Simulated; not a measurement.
## RbLiH2O2: complex band structure

A new crystal, RbLiH2O2: structure, gap and complex bands. It is built by putting Rb for part of the Li in the LiHO structure of space group Aem2, with the volume rescaled by atomic radii. The parent structure comes from the Materials Project.

Method: PBE DFT, plane waves, PAW files, in the first sound run; inputs show where later runs differ.

The structure was built from a prototype and need not be the compound's stable phase.

### 1. Starting point

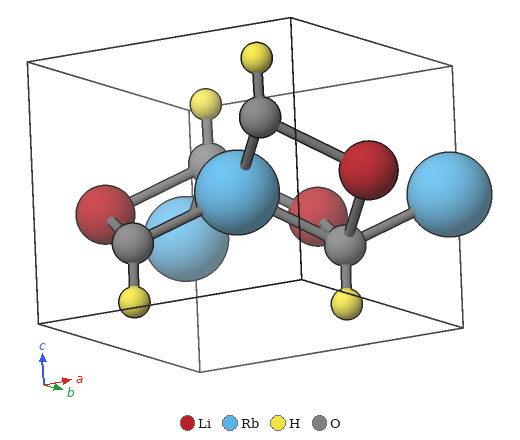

The starting structure, seen from a free direction (lithium red, rubidium blue, hydrogen yellow, oxygen grey). This picture shows the conventional cell, with its axes. Some periodic images of atoms are drawn too.

### 2. Relaxing the new crystal

The substituted atoms don't fit the parent's cell, so cell and atoms relax together. A small smearing keeps the run stable in case the gap closes on the way.

input.yaml

```yaml
crystal:
  lattice:
    - [4.9248609309, 0.0, 0.0]
    - [0.0, 2.8400842231, 2.8355902906]
    - [0.0, -2.8400842231, 2.8355902906]
  atoms:
    - { symbol: Li, position: [0.5, 0.44898202, 0.44898202] }
    - { symbol: Rb, position: [0.5, 0.94898202, 0.94898202] }
    - { symbol: H, position: [0.07644816, 0.44215627, 0.94215627] }
    - { symbol: H, position: [0.92355184, 0.94215627, 0.44215627] }
    - { symbol: O, position: [0.30141185, 0.44771872, 0.94771872] }
    - { symbol: O, position: [0.69858815, 0.94771872, 0.44771872] }
kpoints:
  mp_grid: { grid: [4, 6, 6] }
scf:
  occupations: { method: gaussian, width: 0.03 }
hamiltonian:
  xc: pbe
output:
  forces: true
  stress: true
relax:
  f_tol: 0.02
  max_steps: 60
  cell: {}
```

The run is started by

```
> dft run input.yaml --threads 2 --pin off --max-ram 4096MiB --backend cpu --events-out ev --progress --plain --runs-dir out
```

Numbers of over 12 decimals in the logs are rounded to 6 here.

What it wrote:

```text
Engine: dft, aarch64-unknown-linux-gnu
Pseudopotentials: kind: paw
Pseudopotential: Li, paw, valence charge 3, recommended cutoff 420 eV (normal), Li.paw
Pseudopotential: Rb, paw, valence charge 9, recommended cutoff 420 eV (normal), Rb.paw
Pseudopotential: H, paw, valence charge 1, recommended cutoff 420 eV (normal), H.paw
Pseudopotential: O, paw, valence charge 6, recommended cutoff 420 eV (normal), O.paw
Functional definition: PBE
  parameter kappa = 0.804
  parameter beta = 0.066725
  exchange = pbe_x(kappa = kappa, mu = beta*pi^2/3)
  correlation = pbe_c(beta = beta)
Crystal: 6 atoms, lattice volume = 79.323 Å³
Basis set: ecut = 420 eV, 1557 PW (Γ), exchange–correlation on 72×54×54 points (8 copies of the dense FFT grid, shifted against one another)
Bands: 19, of which v1, the nominal top of the filled ones, is band 13 counted from 1 (12 counted from 0)
Symmetry: 2 space group operations
Space group: C2 (ITA 5), of the structure as read, at distance tolerance 4.3e-5 Å
k-points: 47 of 144 (time reversal used)
Non-local potential: Li, projectors of the file, l = 0: 3, l = 1: 2, l = 2: 1
Non-local potential: Rb, projectors of the file, l = 0: 3, l = 1: 2, l = 2: 2
Non-local potential: H, projectors of the file, l = 0: 2, l = 1: 1
Non-local potential: O, projectors of the file, l = 0: 2, l = 1: 2, l = 2: 1
PAW form: soft (Blöchl's): semilocal exchange-correlation on the pseudo side does not see the compensation charge
PAW one-centre angular grid: Li, 110 points (default); XC on 64 Gauss nodes
PAW one-centre angular grid: Rb, 110 points (default); XC on 64 Gauss nodes
PAW one-centre angular grid: H, 110 points (default); XC on 64 Gauss nodes
PAW one-centre angular grid: O, 110 points (default); XC on 64 Gauss nodes
Initial density: superposition of atomic densities (neutral atoms: chi_scale 0, normalization atom), corrected by the library's trained network
Initial wavefunctions: pseudopotential atomic-orbital guess
Functional: x = pbe(κ = 0.804, μ = 0.219515), c = pbe(β = 0.066725)
SCF iter   1: F=—  HF=-4637.772688 eV  |F-HF|=—  |Δ(HF+E_count)|=         —  Δρ=3.70e-3  dr2=8.16e-3  ethr=1.77e-3  ⟨swp⟩=6.0  Hψ=5285  notcnv=0
preconditioner: auto → Resta (q_TF=auto, 2.265 Å⁻¹)  ε∞=3.0  [insulator: Δε(μ)=2.094 eV  Ē_g=13.764 eV  σ=0.030 eV  W_gap=1.00  n_scr=18 (ndim 8)  ℏωp=19.6 eV  f_vac=0.162  D(μ)=0.00/eV (n_scr^D=0)  ε∞_Penn≈3.0]
SCF iter   2: F=—  HF=-4637.772177 eV  |F-HF|=—  |Δ(HF+E_count)|=   5.11e-4  Δρ=1.78e-3  dr2=2.70e-3  ethr=3.14e-5  ⟨swp⟩=2.7  Hψ=1764  notcnv=0  defer=63
SCF iter   3: F=—  HF=-4637.772099 eV  |F-HF|=—  |Δ(HF+E_count)|=   7.83e-5  Δρ=1.35e-3  dr2=1.25e-3  ethr=1.04e-5  ⟨swp⟩=2.1  Hψ=1556  notcnv=0  defer=63
SCF iter   4: F=—  HF=-4637.771867 eV  |F-HF|=—  |Δ(HF+E_count)|=   2.32e-4  Δρ=2.50e-4  dr2=6.20e-5  ethr=4.82e-6  ⟨swp⟩=2.0  Hψ=1111  notcnv=0  defer=63
SCF iter   5: F=—  HF=-4637.771887 eV  |F-HF|=—  |Δ(HF+E_count)|=   1.98e-5  Δρ=7.82e-5  dr2=7.67e-6  ethr=2.39e-7  ⟨swp⟩=2.3  Hψ=1253  notcnv=0  defer=63
SCF iter   6: F=—  HF=-4637.771891 eV  |F-HF|=—  |Δ(HF+E_count)|=   4.29e-6  Δρ=2.98e-5  dr2=8.10e-7  ethr=2.95e-8  ⟨swp⟩=2.2  Hψ=1201  notcnv=0  defer=63
SCF iter   7: F=-4637.771892 eV  HF=-4637.771892 eV  |F-HF|=4.02e-8  |Δ(HF+E_count)|=   8.14e-7  Δρ=4.61e-6  dr2=1.69e-8  ethr=3.85e-10  ⟨swp⟩=4.0  Hψ=3725  notcnv=0
SCF 1 converged in 7 iterations: F = -4637.771892 eV  dr2 = 1.69e-8
  greatest PAW one-centre occupation: 1.000 electrons in one spin orbital (limit 2), on the Li atom at site 0 (counted from 0), in its partial waves of l = 0
relax step   1: F+E_penalty+E_count = -4637.77189181 eV  Δ(F+E_penalty+E_count) = +0.000e0 eV  max|allowed force component| = 6.724e0 eV/Å  Δτ_max = 0.0000 Å  P = +14.077 GPa  Ω = 79.323 Å³  (7 SCF iters, dr2 threshold 1.00e-7 eV, accepted)
Crystal: 6 atoms, lattice volume = 88.842 Å³
Basis set: ecut = 420 eV, 1693 PW (Γ), exchange–correlation on 72×54×54 points (8 copies of the dense FFT grid, shifted against one another)
Initial density: handed on by an earlier stage of this run
Initial wavefunctions: those handed on with the density
iter 1 solved again at ethr=1.45e-3 eV; its pass at ethr=3.10e-3 eV (dr2=3.76e-1 eV) is discarded
SCF iter   1: F=—  HF=-4639.769498 eV  |F-HF|=—  |Δ(HF+E_count)|=         —  Δρ=3.33e-2  dr2=3.78e-1  ethr=1.45e-3  ⟨swp⟩=1.2  Hψ=6002  notcnv=0
preconditioner: auto → Resta (q_TF=auto, 2.223 Å⁻¹)  ε∞=2.8  [insulator: Δε(μ)=2.863 eV  Ē_g=13.776 eV  σ=0.030 eV  W_gap=1.00  n_scr=18 (ndim 8)  ℏωp=18.5 eV  f_vac=0.225  D(μ)=0.00/eV (n_scr^D=0)  ε∞_Penn≈2.8]
SCF iter   2: F=—  HF=-4639.698570 eV  |F-HF|=—  |Δ(HF+E_count)|=   7.09e-2  Δρ=1.43e-2  dr2=8.03e-2  ethr=1.45e-3  ⟨swp⟩=2.2  Hψ=1383  notcnv=0
SCF iter   3: F=—  HF=-4639.692053 eV  |F-HF|=—  |Δ(HF+E_count)|=   6.52e-3  Δρ=6.11e-3  dr2=1.55e-2  ethr=3.09e-4  ⟨swp⟩=2.1  Hψ=1769  notcnv=0  defer=57
SCF iter   4: F=—  HF=-4639.691170 eV  |F-HF|=—  |Δ(HF+E_count)|=   8.83e-4  Δρ=1.20e-3  dr2=1.23e-3  ethr=5.98e-5  ⟨swp⟩=2.2  Hψ=1360  notcnv=0  defer=57
SCF iter   5: F=—  HF=-4639.691567 eV  |F-HF|=—  |Δ(HF+E_count)|=   3.97e-4  Δρ=2.63e-4  dr2=5.71e-5  ethr=4.72e-6  ⟨swp⟩=2.1  Hψ=1465  notcnv=0  defer=57
SCF iter   6: F=—  HF=-4639.691610 eV  |F-HF|=—  |Δ(HF+E_count)|=   4.27e-5  Δρ=8.26e-5  dr2=4.89e-6  ethr=2.19e-7  ⟨swp⟩=2.3  Hψ=1394  notcnv=0  defer=57
SCF iter   7: F=-4639.691610 eV  HF=-4639.691610 eV  |F-HF|=1.02e-7  |Δ(HF+E_count)|=   3.61e-7  Δρ=1.18e-5  dr2=1.19e-7  ethr=2.31e-9  ⟨swp⟩=5.1  Hψ=3255  notcnv=0
SCF 2 converged in 7 iterations: F = -4639.691610 eV  dr2 = 1.19e-7
relax step   2: F+E_penalty+E_count = -4639.69161030 eV  Δ(F+E_penalty+E_count) = -1.920e0 eV  max|allowed force component| = 2.522e0 eV/Å  Δτ_max = 0.1374 Å  P = +5.346 GPa  Ω = 88.842 Å³  energy of the carried Pulay correction = -1.920e-2 eV  (7 SCF iters, dr2 threshold 6.00e-7 eV, accepted)
Crystal: 6 atoms, lattice volume = 100.623 Å³
Basis set: ecut = 420 eV, 1993 PW (Γ), exchange–correlation on 72×54×54 points (8 copies of the dense FFT grid, shifted against one another)
iter 1 solved again at ethr=6.75e-4 eV; its pass at ethr=3.10e-3 eV (dr2=1.76e-1 eV) is discarded
SCF iter   1: F=—  HF=-4640.022520 eV  |F-HF|=—  |Δ(HF+E_count)|=         —  Δρ=1.97e-2  dr2=1.81e-1  ethr=6.75e-4  ⟨swp⟩=1.3  Hψ=5785  notcnv=0
preconditioner: auto → Resta (q_TF=auto, 2.177 Å⁻¹)  ε∞=2.6  [insulator: Δε(μ)=2.951 eV  Ē_g=13.642 eV  σ=0.030 eV  W_gap=1.00  n_scr=18 (ndim 8)  ℏωp=17.4 eV  f_vac=0.290  D(μ)=0.00/eV (n_scr^D=0)  ε∞_Penn≈2.6  vacuum switching on, ρ_ref=1.3e-2 e/Å³]
[...]
relax step  40: F+E_penalty+E_count = -4641.41445008 eV  Δ(F+E_penalty+E_count) = +1.784e-3 eV  max|allowed force component| = 2.253e-2 eV/Å  Δτ_max = 0.0269 Å  P = -0.031 GPa  Ω = 132.061 Å³  energy of the carried Pulay correction = -6.612e-3 eV  (7 SCF iters, dr2 threshold 6.99e-8 eV, accepted)
relax step  41: F+E_penalty+E_count = -4641.41428328 eV  Δ(F+E_penalty+E_count) = +1.668e-4 eV  max|allowed force component| = 1.441e-2 eV/Å  Δτ_max = 0.0068 Å  P = -0.034 GPa  Ω = 132.441 Å³  energy of the carried Pulay correction = -7.260e-3 eV  (6 SCF iters, dr2 threshold 3.22e-8 eV, accepted)
relax step  42: F+E_penalty+E_count = -4641.41492236 eV  Δ(F+E_penalty+E_count) = -6.391e-4 eV  max|allowed force component| = 5.209e-2 eV/Å  Δτ_max = 0.0130 Å  P = +0.100 GPa  Ω = 132.103 Å³  energy of the carried Pulay correction = -6.580e-3 eV  (6 SCF iters, dr2 threshold 7.77e-9 eV, rejected (line search))
relax step  43: F+E_penalty+E_count = -4641.41495376 eV  Δ(F+E_penalty+E_count) = -6.705e-4 eV  max|allowed force component| = 4.130e-3 eV/Å  Δτ_max = 0.0072 Å  P = -0.014 GPa  Ω = 132.263 Å³  energy of the carried Pulay correction = -6.876e-3 eV  (7 SCF iters, accepted)
relax step  44: F+E_penalty+E_count = -4641.42435105 eV  Δ(F+E_penalty+E_count) = -9.397e-3 eV  max|allowed force component| = 4.594e-3 eV/Å  Δτ_max = 0.0000 Å  P = +0.018 GPa  Ω = 132.263 Å³  stress off target by 9.37e-2 GPa  SCF on the basis re-selected at this cell (its energy is not comparable with the rows above)  (7 SCF iters)
relax step  45: F+E_penalty+E_count = -4641.42530868 eV  Δ(F+E_penalty+E_count) = -9.576e-4 eV  max|allowed force component| = 1.496e-2 eV/Å  Δτ_max = 0.0093 Å  P = +0.014 GPa  Ω = 131.963 Å³  energy of the carried Pulay correction = +3.901e-4 eV  (6 SCF iters, dr2 threshold 2.19e-8 eV, accepted)
relax step  46: F+E_penalty+E_count = -4641.42458563 eV  Δ(F+E_penalty+E_count) = +7.230e-4 eV  max|allowed force component| = 9.393e-2 eV/Å  Δτ_max = 0.0157 Å  P = +0.061 GPa  Ω = 132.991 Å³  energy of the carried Pulay correction = -1.005e-3 eV  (7 SCF iters, dr2 threshold 1.49e-8 eV, accepted)
relax step  47: F+E_penalty+E_count = -4641.42340725 eV  Δ(F+E_penalty+E_count) = +1.178e-3 eV  max|allowed force component| = 5.612e-2 eV/Å  Δτ_max = 0.0209 Å  P = +0.004 GPa  Ω = 133.530 Å³  energy of the carried Pulay correction = -1.935e-3 eV  (6 SCF iters, dr2 threshold 5.51e-7 eV, rejected (line search))
relax step  48: F+E_penalty+E_count = -4641.42437831 eV  Δ(F+E_penalty+E_count) = +2.073e-4 eV  max|allowed force component| = 1.136e-2 eV/Å  Δτ_max = 0.0087 Å  P = -0.004 GPa  Ω = 133.360 Å³  energy of the carried Pulay correction = -1.640e-3 eV  (8 SCF iters, accepted)
relax step  49: F+E_penalty+E_count = -4641.42660084 eV  Δ(F+E_penalty+E_count) = -2.223e-3 eV  max|allowed force component| = 1.157e-2 eV/Å  Δτ_max = 0.0000 Å  P = +0.004 GPa  Ω = 133.360 Å³  stress off target by 6.92e-2 GPa  SCF on the basis re-selected at this cell (its energy is not comparable with the rows above)  (7 SCF iters)
relax step  50: F+E_penalty+E_count = -4641.42557470 eV  Δ(F+E_penalty+E_count) = +1.026e-3 eV  max|allowed force component| = 1.981e-2 eV/Å  Δτ_max = 0.0136 Å  P = -0.019 GPa  Ω = 134.250 Å³  energy of the carried Pulay correction = -1.332e-3 eV  (7 SCF iters, dr2 threshold 1.20e-8 eV, accepted)
iter 1 solved again at ethr=1.35e-7 eV; its pass at ethr=3.10e-3 eV (dr2=3.52e-5 eV) is discarded
SCF iter   1: F=—  HF=-4641.426258 eV  |F-HF|=—  |Δ(HF+E_count)|=         —  Δρ=9.73e-5  dr2=9.02e-7  ethr=1.35e-7  ⟨swp⟩=4.6  Hψ=8399  notcnv=0
preconditioner: auto → Resta (q_TF=auto, 2.075 Å⁻¹)  ε∞=2.3  [insulator: Δε(μ)=2.983 eV  Ē_g=13.125 eV  σ=0.030 eV  W_gap=1.00  n_scr=20 (ndim 8)  ℏωp=15.0 eV  f_vac=0.372  D(μ)=0.00/eV (n_scr^D=0)  ε∞_Penn≈2.3]
SCF iter   2: F=—  HF=-4641.426845 eV  |F-HF|=—  |Δ(HF+E_count)|=   5.87e-4  Δρ=4.88e-5  dr2=1.94e-7  ethr=3.47e-9  ⟨swp⟩=2.8  Hψ=1852  notcnv=0
SCF iter   3: F=—  HF=-4641.427131 eV  |F-HF|=—  |Δ(HF+E_count)|=   2.86e-4  Δρ=9.73e-6  dr2=7.37e-8  ethr=7.47e-10  ⟨swp⟩=3.3  Hψ=2013  notcnv=0
SCF iter   4: F=—  HF=-4641.427133 eV  |F-HF|=—  |Δ(HF+E_count)|=   2.52e-6  Δρ=3.55e-6  dr2=6.48e-9  ethr=2.84e-10  ⟨swp⟩=2.0  Hψ=1399  notcnv=0
SCF iter   5: F=—  HF=-4641.427134 eV  |F-HF|=—  |Δ(HF+E_count)|=   9.86e-7  Δρ=9.69e-7  dr2=1.09e-9  ethr=2.49e-11  ⟨swp⟩=2.0  Hψ=1312  notcnv=0
SCF iter   6: F=—  HF=-4641.427134 eV  |F-HF|=—  |Δ(HF+E_count)|=   4.69e-8  Δρ=2.20e-7  dr2=1.06e-10  ethr=4.19e-12  ⟨swp⟩=2.0  Hψ=1301  notcnv=0
SCF iter   7: F=-4641.427134 eV  HF=-4641.427134 eV  |F-HF|=5.46e-12  |Δ(HF+E_count)|=  6.47e-10  Δρ=4.40e-8  dr2=5.91e-12  ethr=1.00e-12  ⟨swp⟩=5.0  Hψ=3103  notcnv=0
SCF 51 converged in 7 iterations: F = -4641.427134 eV  dr2 = 5.91e-12
relax step  51: F+E_penalty+E_count = -4641.42713406 eV  Δ(F+E_penalty+E_count) = -1.559e-3 eV  max|allowed force component| = 1.982e-2 eV/Å  Δτ_max = 0.0000 Å  P = -0.014 GPa  Ω = 134.250 Å³  stress off target by 3.20e-2 GPa  SCF on the basis re-selected at this cell (its energy is not comparable with the rows above)  (7 SCF iters)
basis re-selected at this cell: Δ(F+E_penalty+E_count) = -1.559e-3 eV, ΔP = +0.005 GPa vs the last step (what re-selecting the basis moved, of the pressure what is left beyond the Pulay correction that the steps carried, after the strain that the cell walked since its last selection, with what the two solves' SCF thresholds leave and, on support functions, any second-order correction that the steps lacked; it is no m [...]
SCF converged after 7 iterations
Free energy (F): -4641.427134 eV
Harris-Foulkes:  -4641.427134 eV  (|F-HF|=5.46e-12)
Internal energy: -4641.427134 eV  (E = F + TS)
E sigma→0 (E₀):  -4641.427134 eV
Fermi energy:    0.564235 eV
--- Per-component energies (eV) ---
  E_band       = -296.917027
  E_kinetic    = 594.296489
  E_local      = -2175.962904  (includes V_loc(G=0)·N_el)
  E_nonlocal   = 239.892360
  E_hartree    = 765.493506
  E_xc         = -307.852437
  E_vxc        = -363.297682  (∫ρ·V_xc dr)
  E_paw        = -2956.660127  (= ΣΔE_a)
  E_vpaw       = -122.834650  (= ΣTr[D̂ρ^β])
  E_aug_tail   = 0.002444  (compensation charges beyond the density's cutoff)
  E_ewald      = -800.636465
  E_smearing   = -0.000000  (= −TS)
  E_closure    = -0.000000  (closes the sum)
  Σ components = -4641.427134   (vs F -4641.427134, Δ=0.00e0)
--- Forces (eV/Å), atoms counted from 1 ---
  atom   1  Li    -0.00000000     0.00000000     0.00752628
  atom   2  Rb     0.00000000     0.00000000    -0.01982247
  atom   3  H      0.00346059     0.00426134     0.00785768
  atom   4  H     -0.00346059    -0.00426134     0.00785768
  atom   5  O      0.00110347     0.00137296    -0.00170962
  atom   6  O     -0.00110347    -0.00137296    -0.00170962
  max |Σ_I F_I| component: 6.92e-8 eV/Å
--- Stress (GPa, compression-positive) ---
       -0.008739       0.000946       0.000000
        0.000929      -0.001913      -0.000000
        0.000000      -0.000000      -0.031964
  P = ⅓ Tr σ = -0.0142 GPa (-0.142 kbar)
--- Relaxed structure (45 steps of the walk, 43 accepted, 6 SCFs on fresh bases) ---
  F+E_penalty+E_count = -4641.42713406 eV   max|allowed force component| = 1.982e-2 eV/Å   (the final SCF, on the basis selected at the relaxed cell)
  cell:  # Å, volume = 134.2503 Å³
    - [5.271642, 0.687428, 0.0]
    - [0.396428, 3.585719, 3.603046]
    - [-0.396428, -3.585719, 3.603046]
  atoms:
    - { symbol: Li, position: [0.5, 0.558492, 0.558492] }
    - { symbol: Rb, position: [0.5, 0.991055, 0.991055] }
    - { symbol: H, position: [0.118228, 0.525475, 0.780949] }
    - { symbol: H, position: [0.881772, 0.780949, 0.525475] }
    - { symbol: O, position: [0.303290, 0.520842, 0.800900] }
    - { symbol: O, position: [0.696710, 0.800900, 0.520842] }
```

The job ended after 3.1 min (2 threads of Arm Neoverse V2, shared host; peak memory 0.42 GiB).

Relaxation path (22 of 51):

| step | energy less that of the first step (eV) | largest force component (eV/Å) | pressure (GPa) | volume (Å³) |
| --- | --- | --- | --- | --- |
| 1 | 0.0000 | 6.7244 | 14.08 | 79.32 |
| 3 | -2.2248 | 1.9604 | 3.53 | 100.62 |
| 6 | -2.4131 | 0.3876 | -0.33 | 98.20 |
| 8 | -2.6989 | 0.7624 | -1.15 | 91.38 |
| 11 | -3.1500 | 0.4340 | 1.53 | 89.25 |
| 13 | -3.2170 | 0.4451 | -0.41 | 95.34 |
| 15 | -3.2335 | 0.1422 | -0.18 | 99.94 |
| 18 | -3.2403 | 0.0643 | -0.09 | 99.31 |
| 20 | -3.2408 | 0.0213 | 0.06 | 99.49 |
| 22* | -3.4286 | 0.0225 | 2.12 | 99.62 |
| 25 | -3.5125 | 0.1159 | -0.20 | 117.85 |
| 27 | -3.5158 | 0.0441 | -0.01 | 117.58 |
| 30* | -3.6053 | 0.0090 | 0.54 | 117.56 |
| 32 | -3.5999 | 0.0450 | 0.06 | 130.43 |
| 34 | -3.6082 | 0.0082 | 0.00 | 128.57 |
| 37 | -3.6087 | 0.0007 | 0.00 | 128.41 |
| 39 | -3.6443 | 0.0156 | 0.05 | 129.80 |
| 41 | -3.6424 | 0.0144 | -0.03 | 132.44 |
| 44* | -3.6525 | 0.0046 | 0.02 | 132.26 |
| 46 | -3.6527 | 0.0939 | 0.06 | 132.99 |
| 49* | -3.6547 | 0.0116 | 0.00 | 133.36 |
| 51* | -3.6552 | 0.0198 | -0.01 | 134.25 |

Relaxation steps marked * repeat the geometry before them on a plane-wave basis chosen anew for their cell, so energy and pressure can jump there. Other such steps can lie between the rows shown. Relaxation steps 42, 47 were tried and not accepted.

Forces are held to the 2 operations that the run works with; a distortion that breaks them can't arise in this run.

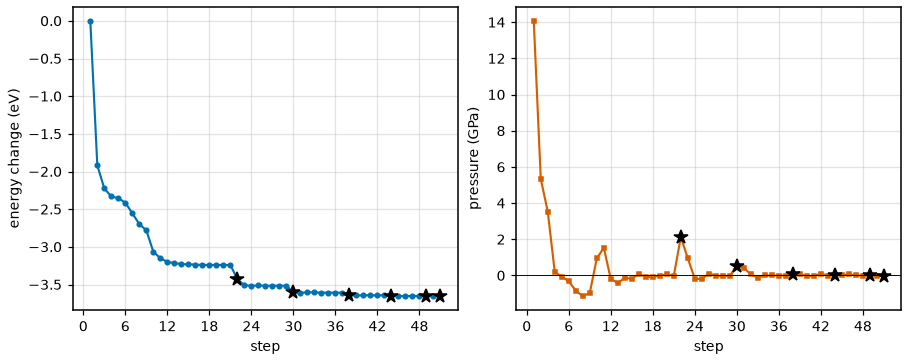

Energy and pressure along the relaxation. Stars mark steps on a basis chosen anew.

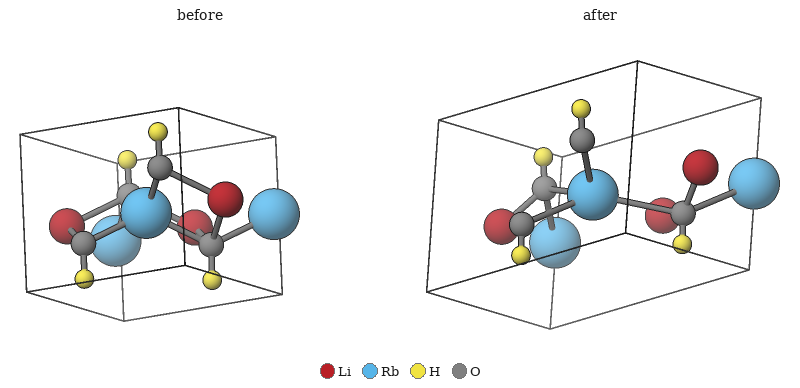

The structure before and after the relaxation, drawn at the same scale. Bonds to atoms that aren't drawn are left out.

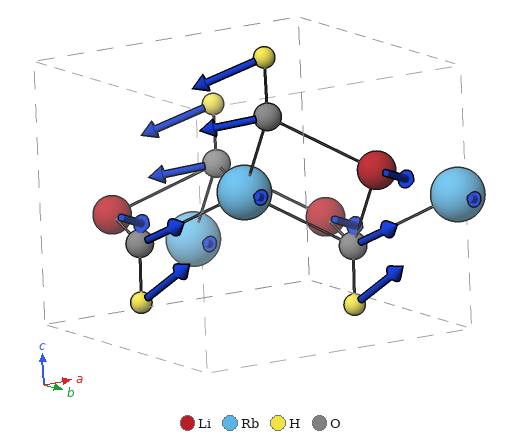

Displacements in the relaxation, exaggerated, measured against the changing cell; the longest in the cell stands for 1.00 Å. Some periodic images of atoms are drawn too.

| cell as run | before | after | change |
| --- | --- | --- | --- |
| a (Å) | 4.925 | 5.316 | +7.9 % |
| b (Å) | 4.013 | 5.099 | +27.0 % |
| c (Å) | 4.013 | 5.099 | +27.0 % |
| α (°) | 90.09 | 90.07 | -0.0 % |
| β (°) | 90.00 | 99.67 | +10.7 % |
| γ (°) | 90.00 | 80.33 | -10.7 % |
| volume (Å³/atom) | 13.22 | 22.38 | +69.2 % |

The atoms that moved most (Å, as changes of fractional coordinates times the final cell):

| atom | dx | dy | dz | length |
| --- | --- | --- | --- | --- |
| H3 | 0.317 | 0.906 | -0.281 | 1.000 |
| H4 | -0.317 | -0.906 | -0.281 | 1.000 |
| O6 | -0.097 | -0.790 | -0.266 | 0.839 |
| O5 | 0.097 | 0.790 | -0.266 | 0.839 |
| Li1 | 0.000 | 0.000 | 0.789 | 0.789 |
| Rb2 | 0.000 | 0.000 | 0.303 | 0.303 |

The relaxed structure:

```cif
data_structure
_symmetry_space_group_name_H-M 'P 1'
_symmetry_Int_Tables_number 1
_cell_length_a 5.3163
_cell_length_b 5.0987
_cell_length_c 5.0987
_cell_angle_alpha 90.072
_cell_angle_beta 99.674
_cell_angle_gamma 80.326
_cell_volume 134.25
loop_
_atom_site_label
_atom_site_type_symbol
_atom_site_fract_x
_atom_site_fract_y
_atom_site_fract_z
_atom_site_occupancy
Li1 Li 0.50000 0.55849 0.55849 1
Rb2 Rb 0.50000 0.99106 0.99106 1
H3 H 0.11823 0.52547 0.78095 1
H4 H 0.88177 0.78095 0.52547 1
O5 O 0.30329 0.52084 0.80090 1
O6 O 0.69671 0.80090 0.52084 1
```

Numbers from this step:

| Quantity | Value |
| --- | --- |
| free energy | -4641.4271 eV |
| Fermi energy | 0.5642 eV |
| pressure | -0.01421 GPa |

The largest force component on a free atom ends at 0.020 eV/Å.

(Continued in part 2 of 3.)

[Logs are printed without paths, hosts, clocks, repeated set-up lines and the standing remarks that a program may print on its own settings, such as how far it seeks lower states.]

[Hosts, paths, dates, database ids (printed as entryN), source tags and the programs' standing remarks are cut or masked in the printed files.]

[New means built here by substitution; the compound itself may be known and measured.]
